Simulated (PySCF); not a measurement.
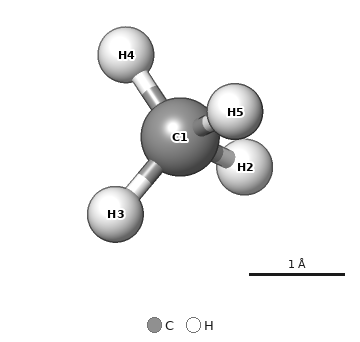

The structure as given in the input (ball-and-stick view, seen at a tilt; atoms are numbered from 1 in the order of the input).

Geometry relaxation, with input and output: CH4

The run: geometry relaxation of CH4, SMILES C. Method and program: wB97X/def2-TZVP, RKS (PySCF 2.14.0).

The geometry comes from this level: PBE0-D4/def2-TZVP symmetrised. Figures and captions count atoms from 1; the log counts them from 0 in places.

Log
```
#|     Arguments passed to driver run_optimizer():      |#
customengine              <pyscf.geomopt.geometric_solver.PySCFEngine object>
maxiter                   80
----------------------------------------------------------
Custom engine selected.
Bonds will be generated from interatomic distances less than 1.20 times sum of covalent radii
15 internal coordinates being used (instead of 15 Cartesians)
Internal coordinate system (atoms numbered from 1):
Distance 1-2
Distance 1-3
Distance 1-4
Distance 1-5
Angle 2-1-3
Angle 2-1-4
Angle 2-1-5
Angle 3-1-4
Angle 3-1-5
Angle 4-1-5
Translation-X 1-5
Translation-Y 1-5
Translation-Z 1-5
Rotation-A 1-5
Rotation-B 1-5
Rotation-C 1-5
<class 'geometric.internal.Distance'> : 4
<class 'geometric.internal.Angle'> : 6
<class 'geometric.internal.TranslationX'> : 1
<class 'geometric.internal.TranslationY'> : 1
<class 'geometric.internal.TranslationZ'> : 1
<class 'geometric.internal.RotationA'> : 1
<class 'geometric.internal.RotationB'> : 1
<class 'geometric.internal.RotationC'> : 1
> ===== Optimization Info: ====
> Job type: Energy minimization
> Maximum number of optimization cycles: 80
> Initial / maximum trust radius (Angstrom): 0.100 / 0.300
> Convergence Criteria:
> Will converge when all 5 criteria are reached:
>  |Delta-E| < 1.00e-06
>  RMS-Grad  < 3.00e-04
>  Max-Grad  < 4.50e-04
>  RMS-Disp  < 1.20e-03
>  Max-Disp  < 1.80e-03
> === End Optimization Info ===

Geometry optimization cycle 1
Cartesian coordinates (Angstrom)
 Atom        New coordinates             dX        dY        dZ
   C  -0.000002   0.000000   0.000002    0.000000  0.000000  0.000000
   H   0.159031  -0.243229   1.050179    0.000000  0.000000  0.000000
   H  -1.006708   0.395225  -0.132904    0.000000  0.000000  0.000000
   H   0.119659  -0.899456  -0.603313    0.000000  0.000000  0.000000
   H   0.728044   0.747455  -0.313990    0.000000  0.000000  0.000000

WARN: Mole.unit (angstrom) is changed to Bohr

converged SCF energy = -40.5171438117623
--------------- RKS_Scanner gradients ---------------
         x                y                z
0 C    -0.0000071813    -0.0000008805     0.0000029316
1 H     0.0000757186    -0.0001140977     0.0004876488
2 H    -0.0004694251     0.0001845993    -0.0000589549
3 H     0.0000562763    -0.0004171035    -0.0002853284
4 H     0.0003389494     0.0003490552    -0.0001525055
----------------------------------------------
cycle 1: E = -40.5171438118  dE = -40.5171  norm(grad) = 0.0010164
Step    0 : Gradient = 4.545e-04/5.099e-04 (rms/max) Energy = -40.5171438118
Hessian Eigenvalues: 5.00000e-02 5.00000e-02 5.00000e-02 ... 3.48536e-01 3.48538e-01 3.48538e-01

Geometry optimization cycle 2
Cartesian coordinates (Angstrom)
 Atom        New coordinates             dX        dY        dZ
   C   0.000063  -0.000016   0.000062    0.000065 -0.000016  0.000060
   H   0.158865  -0.243039   1.049522   -0.000166  0.000190 -0.000657
   H  -1.005913   0.394937  -0.132872    0.000795 -0.000288  0.000032
   H   0.119674  -0.898866  -0.602773    0.000015  0.000590  0.000540
   H   0.727635   0.746896  -0.313637   -0.000409 -0.000559  0.000353
converged SCF energy = -40.5171452592011
--------------- RKS_Scanner gradients ---------------
         x                y                z
0 C    -0.0000024992     0.0000001091     0.0000002536
1 H     0.0000004158     0.0000022072    -0.0000142134
2 H     0.0000100218    -0.0000043697     0.0000037692
3 H    -0.0000032177     0.0000112609     0.0000039191
4 H    -0.0000102591    -0.0000076398     0.0000001262
----------------------------------------------
cycle 2: E = -40.5171452592  dE = -1.44744e-06  norm(grad) = 2.57542e-05
Step    1 : Displace = 6.902e-04/7.756e-04 (rms/max) Trust = 1.000e-01 (=) Grad = 1.152e-05/1.439e-05 (rms/max) E (change) = -40.5171452592 (-1.447e-06) Quality = 0.975
Hessian Eigenvalues: 4.98675e-02 5.00000e-02 5.00000e-02 ... 3.48535e-01 3.48538e-01 3.57524e-01

Geometry optimization cycle 3
Cartesian coordinates (Angstrom)
 Atom        New coordinates             dX        dY        dZ
   C   0.000122  -0.000032   0.000125    0.000059 -0.000016  0.000062
   H   0.158810  -0.243027   1.049627   -0.000055  0.000012  0.000105
   H  -1.005851   0.394937  -0.132931    0.000062  0.000001 -0.000059
   H   0.119781  -0.898919  -0.602675    0.000107 -0.000054  0.000097
   H   0.727749   0.746871  -0.313524    0.000114 -0.000024  0.000113
converged SCF energy = -40.5171452622641
--------------- RKS_Scanner gradients ---------------
         x                y                z
0 C    -0.0000015077     0.0000002474    -0.0000008104
1 H     0.0000021480    -0.0000004693    -0.0000024977
2 H    -0.0000011492    -0.0000001699     0.0000022176
3 H    -0.0000024089     0.0000013620    -0.0000022832
4 H    -0.0000025968     0.0000005879    -0.0000027553
----------------------------------------------
cycle 3: E = -40.5171452623  dE = -3.06292e-09  norm(grad) = 6.91972e-06
```

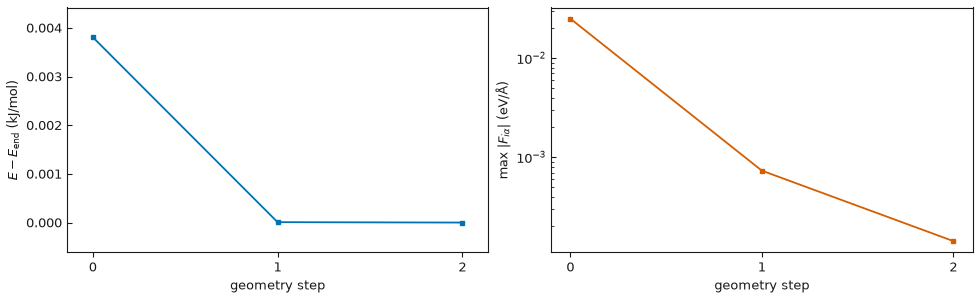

Progress of the relaxation, step by step (steps are counted from 0). The atoms keep their places after the best rigid fit (all moves are under 0.005 Å). The energy falls by next to nothing (0.0 kJ/mol) in 2 geometry steps. Largest force component: 0.025 eV/Å at the start, 0.00014 eV/Å at the end.

```
Step    2 : Displace = 1.568e-05/1.848e-05 (rms/max) Trust = 1.414e-01 (+) Grad = 3.095e-06/3.832e-06 (rms/max) E (change) = -40.5171452623 (-3.063e-09) Quality = 1.175
Hessian Eigenvalues: 4.98675e-02 5.00000e-02 5.00000e-02 ... 3.48535e-01 3.48538e-01 3.57524e-01
Converged! =D

converged: True
C           0.00012219       -0.00003182        0.00012470
H           0.15880991       -0.24302685        1.04962658
H          -1.00585126        0.39493724       -0.13293125
H           0.11978075       -0.89891946       -0.60267542
H           0.72774888        0.74687147       -0.31352379
converged SCF energy = -40.5171452622652
E(WB97X) = -40.517145262
frequencies (1/cm) [1341.1 1341.6 1341.6 1560.3 1560.6 3062.4 3185.4 3185.4 3185.5]
temperature 298.1500 [K]
pressure 101325.00 [Pa]
Rotational constants [GHz] 158.57195 158.56891 158.56697
Symmetry number 12
Zero-point energy (ZPE) 0.04503 [Eh]   118213.716 [J/mol]
                           tot       elec      trans        rot        vib
Entropy [J/mol/K]       186.040      0.000    143.358     42.318      0.365
Cv [J/mol/K]             27.071      0.000     12.472     12.472      2.128
Cp [J/mol/K]             35.385      0.000     20.786     12.472      2.128
Internal energy [J/mol]                      3718.434   3718.434 118308.257
Internal energy [Eh]   -40.46925  -40.51715
Enthalpy [J/mol]                             6197.391   3718.434 118308.257
Enthalpy [Eh]          -40.46831
Gibbs free energy [J/mol]                  -36544.845  -8898.544 118199.559
Gibbs free energy [Eh] -40.48943
```

Trajectory as extended XYZ (Å, eV, eV/Å), 3 frames, from step=0 to step=2
```
5
Properties=species:S:1:pos:R:3:forces:R:3 step=0 energy=-1102.52765
C     0.0000    0.0000    0.0000    0.0004   0.0000  -0.0002
H     0.1590   -0.2432    1.0502   -0.0039   0.0059  -0.0251
H    -1.0067    0.3952   -0.1329    0.0241  -0.0095   0.0030
H     0.1197   -0.8995   -0.6033   -0.0029   0.0214   0.0147
H     0.7280    0.7475   -0.3140   -0.0174  -0.0179   0.0078
5
Properties=species:S:1:pos:R:3:forces:R:3 step=1 energy=-1102.52769
C     0.0001    0.0000    0.0001    0.0001   0.0000   0.0000
H     0.1589   -0.2430    1.0495    0.0000  -0.0001   0.0007
H    -1.0059    0.3949   -0.1329   -0.0005   0.0002  -0.0002
H     0.1197   -0.8989   -0.6028    0.0002  -0.0006  -0.0002
H     0.7276    0.7469   -0.3136    0.0005   0.0004   0.0000
5
Properties=species:S:1:pos:R:3:forces:R:3 step=2 energy=-1102.52769
C     0.0001    0.0000    0.0001    0.0001   0.0000   0.0000
H     0.1588   -0.2430    1.0496   -0.0001   0.0000   0.0001
H    -1.0059    0.3949   -0.1329    0.0001   0.0000  -0.0001
H     0.1198   -0.8989   -0.6027    0.0001  -0.0001   0.0001
H     0.7277    0.7469   -0.3135    0.0001   0.0000   0.0001
```

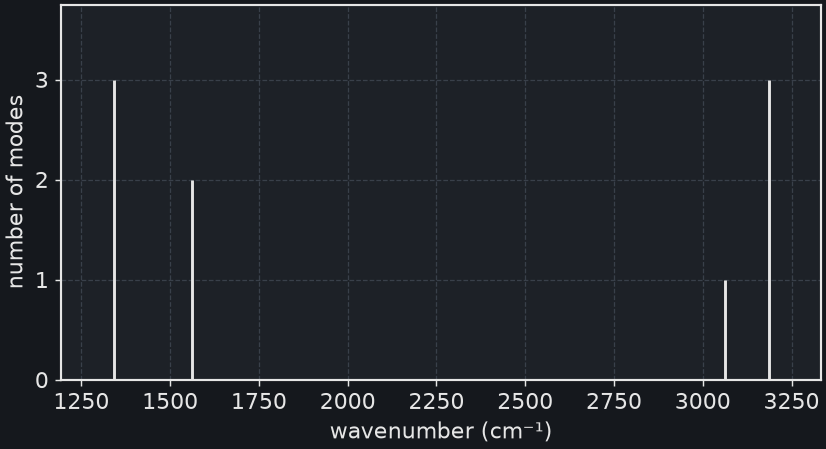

Harmonic vibrational wavenumbers from the force constants; neighbouring modes closer than 8 cm⁻¹ are counted in one stick. 9 modes from 1341 to 3185 cm⁻¹, none imaginary.

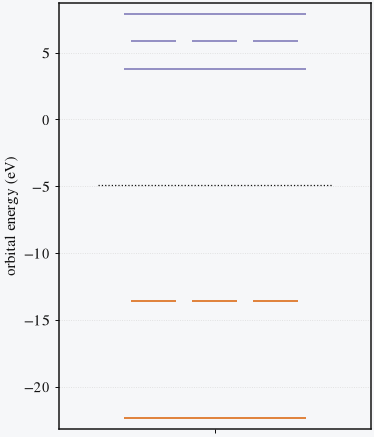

Orbital energies near the frontier; the dotted line parts filled from empty levels, and levels within 0.02 eV of each other stand side by side. Highest filled −13.59 eV, lowest empty 3.75 eV, 17.34 eV apart.

This output came from the following input.

The input (run.py)
```python
# C
import numpy
from pyscf import gto, dft, symm
from pyscf.hessian import thermo
from pyscf.geomopt.geometric_solver import kernel as optimise

molecule = gto.M(
    atom='''
C   -0.000002   0.000000   0.000002
H    0.159031  -0.243229   1.050179
H   -1.006708   0.395225  -0.132904
H    0.119659  -0.899456  -0.603313
H    0.728044   0.747455  -0.313990
''',
    verbose=3,
    spin=0,
    max_memory=1860,
    basis='def2-tzvp',
)

mf = dft.RKS(molecule, xc='wb97x')
mf.grids.level = 4
mf.conv_tol = 1e-10
converged, mol_eq = optimise(mf, maxsteps=80)
print('converged:', converged)
print(mol_eq.tostring())

mf.reset(mol_eq)
molecule = mol_eq
mf.kernel()
e_tot = mf.e_tot
print('E(%s) = %.9f' % ('WB97X', e_tot))
hess = mf.Hessian().kernel()
modes = thermo.harmonic_analysis(molecule, hess)
print('frequencies (1/cm)', numpy.round(modes['freq_wavenumber'], 1))
symm.geom.TOLERANCE = 1e-3  # for the symmetry number
th = thermo.thermo(mf, modes['freq_au'], 298.15, 101325)
thermo.dump_thermo(molecule, th)
```

Command:
```bash
OMP_NUM_THREADS=1 python run.py
```

Summary

```json
{"quantity": "outcome", "value": "converged"}
{"quantity": "total energy", "value": "−40.517145 hartree"}
{"quantity": "basis functions", "value": "55"}
{"quantity": "HOMO", "value": "−13.59 eV"}
{"quantity": "LUMO", "value": "3.75 eV"}
{"quantity": "zero-point energy", "value": "0.045025 hartree"}
{"quantity": "dipole moment", "value": "0.00 D"}
{"quantity": "wavenumbers, lowest and highest", "value": "1341 and 3185 cm⁻¹"}
{"quantity": "hardware", "value": "1 thread of Arm Neoverse V1, 24 GiB of memory available, shared host"}
{"quantity": "wall time", "value": "52 s"}
{"quantity": "peak memory", "value": "0.79 GiB"}
```
